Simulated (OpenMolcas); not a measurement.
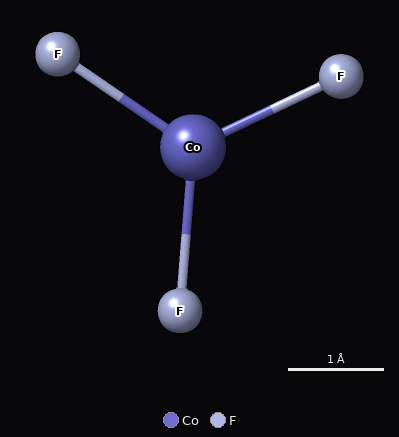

The structure as given in the input (ball-and-stick view, seen on its broad side). Sticks mark near contacts. Bond lengths as drawn: Co–F 1.73 Å.

**Single-point calculation, with input and output: CoF₃ (part 1 of 3)**

System: CoF₃, multiplicity 5, SMILES [F][Co]([F])[F].
Method: RASPT2/ANO-RCC-VDZP, DKH2 (OpenMolcas 26.06).

The run did not end well. The geometry comes from this level: GFN2-xTB.

The input:
```
&gateway
  coord=struct.xyz
  basis=ANO-RCC-VDZP
  group=NoSym
  ricd

&seward

&rasscf
  fileorb=$CurrDir/step2.RasOrb
  spin=5
  nactel=12 3 0
  inactive=21
  ras1=4
  ras2=4
  orblisting=NoCore
  orbappear=Compact

&caspt2
```

File struct.xyz:
```
4

Co     0.000380    -0.000530    -0.000070
F      1.728810    -0.026860     0.013090
F     -0.840310     1.510340    -0.017190
F     -0.888880    -1.482950     0.004170
```

Launched with:
```bash
export MOLCAS_MEM=1860
pymolcas step11.input > step11.log
```

The program's output:
```
--- Start Module: gateway ---

                                              &GATEWAY

                       available to each process: 1.9 GB of memory, 1 thread

++    Symmetry information:
      ---------------------

                    Character Table for C1

                             E
                    a        1  x, y, xy, Rz, z, xz, Ry, yz, Rx, I
--

++    Basis set information:
      ----------------------

      Basis set label: CO.ANO-RCC...5S4P2D1F.

      Electronic valence basis set:
      ------------------
      Associated Effective Charge  27.000000 au
      Associated Actual Charge     27.000000 au
      Nuclear Model: Point charge

      Shell  nPrim  nBasis  Cartesian Spherical Contaminant
         s      21       5        X
         p      15       4        X
         d      10       2                 X
         f       6       1                 X

      Basis set label: F.ANO-RCC...3S2P1D.

      Electronic valence basis set:
      ------------------
      Associated Effective Charge   9.000000 au
      Associated Actual Charge      9.000000 au
      Nuclear Model: Point charge

      Shell  nPrim  nBasis  Cartesian Spherical Contaminant
         s      14       3        X
         p       9       2        X
         d       4       1                 X
--

++    Molecular structure info:
      -------------------------

                    ************************************************
                    **** Cartesian Coordinates / bohr, angstrom ****
                    ************************************************

     Center  Label                x              y              z                     x              y              z
        1      CO1              0.000718      -0.001002      -0.000132              0.000380      -0.000530      -0.000070
        2      F2               3.266977      -0.050758       0.024737              1.728810      -0.026860       0.013090
        3      F3              -1.587956       2.854129      -0.032484             -0.840310       1.510340      -0.017190
        4      F4              -1.679740      -2.802369       0.007880             -0.888880      -1.482950       0.004170

                    ***************************************
                    *    InterNuclear Distances / bohr    *
                    ***************************************

               1 CO1           2 F2            3 F3            4 F4
    1 CO1      0.000000
    2 F2       3.266733        0.000000
    3 F3       3.267522        5.657916        0.000000
    4 F4       3.266751        5.660535        5.657387        0.000000

                    *******************************************
                    *    InterNuclear Distances / angstrom    *
                    *******************************************

               1 CO1           2 F2            3 F3            4 F4
    1 CO1      0.000000
    2 F2       1.728681        0.000000
    3 F3       1.729098        2.994040        0.000000
    4 F4       1.728690        2.995426        2.993760        0.000000
--

            Nuclear Potential Energy            266.08373897 au

--- Stop Module: gateway /rc=_RC_ALL_IS_WELL_ ---
--- Module gateway spent 2 seconds ---

--- Start Module: seward ---

                                              &SEWARD

                       available to each process: 1.9 GB of memory, 1 thread

               SEWARD will generate:
                  Multipole Moment integrals up to order  2
                  Kinetic Energy integrals
                  Nuclear Attraction integrals (point charge)
                  One-Electron Hamiltonian integrals
                  Velocity integrals
                  Relativistic Douglas-Kroll-Hess integrals:
                    - Parametrization         : EXP
                    - DKH order of Hamiltonian: 2
                    - DKH order of Properties : 0
                         - multipole moment operators
                         - electric potential operators
                         - contact operators
                  Orbital angular momentum around (  0.0002  -0.0003  -0.0000 )
                  Velocity quadrupole around (  0.0002  -0.0003  -0.0000 )
                  Atomic mean-field integrals
                  RI decomposed two-electron repulsion integrals stored Cholesky style
                   - acCD auxiliary basis
                   - CD Threshold:   1.00E-04

                   Integrals are discarded if absolute value <: 1.00E-14
                   Integral cutoff threshold is set to       <: 1.00E-16

            Nuclear Potential Energy            266.08373897 au

      Basis set specifications :
      Symmetry species         a
      Basis functions           76

--- Stop Module: seward /rc=_RC_ALL_IS_WELL_ ---
--- Module seward spent 2 seconds ---

--- Start Module: rasscf ---

                                              &RASSCF

                       available to each process: 1.9 GB of memory, 1 thread

      Header of the ONEINT file:
      --------------------------

      OrdInt status: non-squared

      Cartesian coordinates in angstrom:
      -----------------------------------------------------
      No.  Label        X            Y            Z
      -----------------------------------------------------
       1   CO1        0.00038000  -0.00053000  -0.00007000
       2   F2         1.72881000  -0.02686000   0.01309000
       3   F3        -0.84031000   1.51034000  -0.01719000
       4   F4        -0.88888000  -1.48295000   0.00417000
      -----------------------------------------------------
      Nuclear repulsion energy =  266.08373897

++    Wave function specifications:
      -----------------------------

      Number of closed shell electrons          42
      Number of electrons in active shells      12
      Max number of holes in RAS1 space          3
      Max nr of electrons in RAS3 space          0
      Number of inactive orbitals               21
      Number of active orbitals                  8
      Number of secondary orbitals              47
      Spin quantum number                      2.0
      State symmetry                             1
--

++    Orbital specifications:
      -----------------------

      Symmetry species                           1
                                                 a
      Frozen orbitals                            0
      Inactive orbitals                         21
      Active orbitals                            8
      RAS1 orbitals                              4
      RAS2 orbitals                              4
      RAS3 orbitals                              0
      Secondary orbitals                        47
      Deleted orbitals                           0
      Number of basis functions                 76
--

++    CI expansion specifications:
      ----------------------------

      Number of CSFs                            69
      Number of determinants                    69
      Number of root(s) required                 1
      Root chosen for geometry opt.              1
      CI root used                               1

      highest root included in the CI            1
      max. size of the explicit Hamiltonian     69
--

++    Optimization specifications:
      ----------------------------

      RASSCF algorithm: LK RI/DF
      Maximum number of macro iterations       200
      Maximum number of SX iterations          100
      Threshold for RASSCF energy            1.000E-08
      Threshold for max MO rotation          1.000E-01
      Threshold for max BLB element          1.000E-04
      Level shift parameter                  5.000E-01
      Make Quasi-Newton update
--

      The MO-coefficients are taken from the file:
      step2.RasOrb
      Title: RASSCF average (pseudo-natural) orbitals

      Total molecular charge    0.00

      ************************************************************************************************************************
      *                                            Wave function control section                                             *
      ************************************************************************************************************************

                                         RASSCF iterations: Energy and convergence statistics
                                         ----------------------------------------------------

          iter iter root      energy       change     param      element    value   shift minimum  type update hh:mm:ss
 Nr of preliminary CI iterations:   1
      Total energies have been shifted. Add                -1000.00 au
        1   1    5    1  -690.58090502    0.00E+00  -4.35E-04   24  29 1 -6.57E-05   0.31   0.00    SX    NO    0:00:00
        2   1    5    1  -690.58090507   -4.22E-08* -1.59E-04   24  29 1 -6.54E-05   0.31   0.00    SX    NO    0:00:00
        3   1    5    1  -690.58090510   -3.62E-08*  1.94E-04   24  29 1 -6.52E-05   0.31   0.00    SX    NO    0:00:00
        4   1    5    1  -690.58090514   -3.79E-08* -1.23E-04   24  29 1 -6.50E-05   0.31   0.00    SX    NO    0:00:00
        5   1    5    1  -690.58090518   -3.56E-08* -7.50E-03   24  29 1 -6.49E-05   0.31   2.50    QN   YES    0:00:00
        6   1    5    1  -690.58090690   -1.73E-06* -1.09E-02   16  44 1 -2.19E-03*  0.31   2.50    LS   YES    0:00:00
        7   1    7    1  -690.58090774   -8.39E-07* -3.08E-01*  16  44 1 -2.79E-03*  0.31   0.26    QN   YES    0:00:00
        8   1   25    1  -690.58003283    8.75E-04* -1.26E-01*  12  29 1  2.48E-02*  0.32   0.04    LS   YES    0:00:00
        9   1   23    1  -690.58065904   -6.26E-04* -1.18E-01*  16  44 1  6.32E-02*  0.29   2.50    LS   YES    0:00:00
       10   1   12    1  -690.58087447   -2.15E-04* -1.86E-01*  16  44 1  5.49E-02*  0.30   0.31    QN   YES    0:00:00
       11   1   26    1  -690.58068801    1.86E-04* -5.56E-02   16  44 1  8.48E-02*  0.31   0.18    SX   YES    0:00:00
       12   1   13    1  -690.57765699    3.03E-03* -2.60E-02   12  54 1 -6.28E-02*  0.32   0.28    LS   YES    0:00:00
       13   1   13    1  -690.57972092   -2.06E-03* -3.50E-02   12  54 1 -2.35E-02*  0.32   2.50    LS   YES    0:00:00
       14   1   16    1  -690.58070254   -9.82E-04* -1.96E-01*  12  29 1  8.05E-03*  0.33   0.87    QN   YES    0:00:00
       15   1   33    1  -690.57907651    1.63E-03* -2.73E-01*  16  44 1  8.70E-02*  0.32  -0.08    QN   YES    0:00:00
       16   1    8    1  -690.58083010   -1.75E-03* -2.31E-01*  16  44 1 -3.69E-02*  0.32   1.29    QN   YES    0:00:00
       17   1   24    1  -690.58003293    7.97E-04* -4.91E-02   12  54 1 -2.25E-02*  0.32   0.15    SX   YES    0:00:00
       18   1   23    1  -690.57952180    5.11E-04* -2.23E-02   16  44 1  3.12E-02*  0.30   0.31    LS   YES    0:00:00
       19   1   24    1  -690.57994293   -4.21E-04* -1.08E-01*  16  44 1  2.03E-02*  0.30   2.50    QN   YES    0:00:00
       20   1   17    1  -690.58054601   -6.03E-04* -1.04E-01*  16  44 1  5.83E-02*  0.29   2.50    LS   YES    0:00:00
       21   1    7    1  -690.58077127   -2.25E-04* -1.30E-01*  16  44 1  4.91E-02*  0.30   0.34    QN   YES    0:00:00
       22   1   15    1  -690.58047751    2.94E-04*  1.01E-01*  16  44 1  3.95E-02*  0.33   0.21    QN   YES    0:00:00
       23   1   19    1  -690.57729925    3.18E-03*  4.92E-02   12  54 1 -3.15E-02*  0.35   0.17    LS   YES    0:00:00
       24   1   17    1  -690.57931697   -2.02E-03* -2.43E-01*  16  44 1 -3.32E-02*  0.35   1.90    QN   YES    0:00:00
       25   1   16    1  -690.57714951    2.17E-03* -8.48E-02   16  44 1  1.10E-02*  0.31   0.27    LS   YES    0:00:00
       26   1    9    1  -690.58010124   -2.95E-03* -8.55E-02   16  44 1  4.25E-02*  0.30   2.50    LS   YES    0:00:00
       27   1   15    1  -690.58074871   -6.47E-04* -4.91E-02   16  44 1  2.04E-02*  0.30   0.37    QN   YES    0:00:00
       28   1   12    1  -690.57985999    8.89E-04* -2.62E-02   16  44 1 -6.93E-03*  0.34   0.16    LS   YES    0:00:00
       29   1   15    1  -690.58048002   -6.20E-04*  2.75E-02   16  44 1 -2.16E-02*  0.33   1.71    SX   YES    0:00:00
       30   1   13    1  -690.58077867   -2.99E-04* -3.08E-02   12  54 1  9.92E-03*  0.33   0.70    QN   YES    0:00:00
       31   1   14    1  -690.58078958   -1.09E-05*  5.35E-02   16  44 1 -6.92E-03*  0.33   0.56    SX   YES    0:00:00
       32   1   13    1  -690.58080383   -1.42E-05*  2.59E-02   12  54 1  5.52E-03*  0.32   0.49    LS   YES    0:00:00
       33   1   12    1  -690.58081865   -1.48E-05* -8.98E-03   12  54 1  3.03E-03*  0.33   0.79    QN   YES    0:00:00
       34   1   14    1  -690.58080788    1.08E-05*  1.54E-02   12  54 1  4.94E-03*  0.32  -0.03    SX   YES    0:00:00
       35   1   11    1  -690.58083046   -2.26E-05* -6.83E-03   12  54 1  9.15E-04*  0.32   1.11    QN   YES    0:00:00
       36   1   12    1  -690.58084187   -1.14E-05* -2.25E-02   16  44 1 -2.40E-03*  0.32   1.15    QN   YES    0:00:00
       37   1   11    1  -690.58086458   -2.27E-05* -3.02E-02   16  44 1 -7.94E-03*  0.31   2.50    LS   YES    0:00:00
       38   1    8    1  -690.58086769   -3.12E-06* -2.80E-02   16  44 1 -1.10E-02*  0.31   0.44    QN   YES    0:00:00
       39   1    6    1  -690.58086008    7.61E-06* -1.42E-02   16  44 1 -8.17E-03*  0.31   0.22    QN   YES    0:00:00
       40   1    7    1  -690.58084794    1.21E-05* -7.26E-03   12  29 1  1.79E-03*  0.31   0.25    LS   YES    0:00:00
       41   1    6    1  -690.58085881   -1.09E-05* -7.03E-03   12  54 1  6.62E-03*  0.31   1.66    SX   YES    0:00:00
       42   1    6    1  -690.58089433   -3.55E-05*  5.17E-03   12  54 1 -4.06E-03*  0.31   0.68    QN   YES    0:00:00
       43   1    6    1  -690.58090303   -8.69E-06*  5.39E-03   16  44 1  9.89E-04*  0.31   0.76    QN   YES    0:00:00
       44   1    6    1  -690.58090586   -2.84E-06*  1.09E-02   16  44 1 -1.91E-03*  0.31   0.96    QN   YES    0:00:00
       45   1    8    1  -690.58090712   -1.26E-06*  4.23E-02   16  44 1 -3.39E-03*  0.31   0.48    QN   YES    0:00:00
       46   1   12    1  -690.58088767    1.95E-05* -2.03E-02   16  44 1 -1.14E-02*  0.31   0.08    SX   YES    0:00:00
       47   1   11    1  -690.58080235    8.53E-05* -1.03E-02   12  54 1  1.08E-02*  0.31   0.25    LS   YES    0:00:00
       48   1   12    1  -690.58086076   -5.84E-05* -1.48E-02   12  54 1  5.63E-03*  0.31   2.50    LS   YES    0:00:00
       49   1   13    1  -690.58089030   -2.95E-05*  3.31E-02   12  70 1  2.76E-03*  0.31   0.87    QN   YES    0:00:00
       50   1    9    1  -690.58090539   -1.51E-05*  1.01E-01*  16  44 1  1.33E-02*  0.31   0.73    QN   YES    0:00:00
       51   1   13    1  -690.58059450    3.11E-04*  7.37E-02   16  44 1  3.89E-02*  0.30   0.07    SX   YES    0:00:00
       52   1   13    1  -690.58008559    5.09E-04*  3.32E-02   12  54 1 -3.05E-02*  0.32   0.29    LS   YES    0:00:00
       53   1   13    1  -690.58045266   -3.67E-04*  1.58E-01*  12  54 1 -1.56E-02*  0.31   2.50    QN   YES    0:00:00
       54   1   17    1  -690.58050296   -5.03E-05*  1.47E-01*  16  44 1 -4.39E-02*  0.32   0.42    QN   YES    0:00:00
       55   1   26    1  -690.57910258    1.40E-03*  6.72E-02   16  44 1 -2.56E-02*  0.32   0.12    LS   YES    0:00:00
       56   1   21    1  -690.57999529   -8.93E-04*  1.38E-01*  12  54 1  2.64E-02*  0.30   2.50    QN   YES    0:00:00
       57   1   19    1  -690.58012906   -1.34E-04*  6.22E-02   12  29 1  3.13E-02*  0.31   0.44    SX   YES    0:00:00
       58   1   15    1  -690.58028434   -1.55E-04* -9.93E-03   12  54 1 -2.35E-02*  0.32   0.48    SX   YES    0:00:00
```

Time and hardware: the OpenMolcas run behind this (4 atoms in its input) lasted 37 s of wall time on one thread of Arm Neoverse V2. The host was shared with other jobs, which can slow a run.
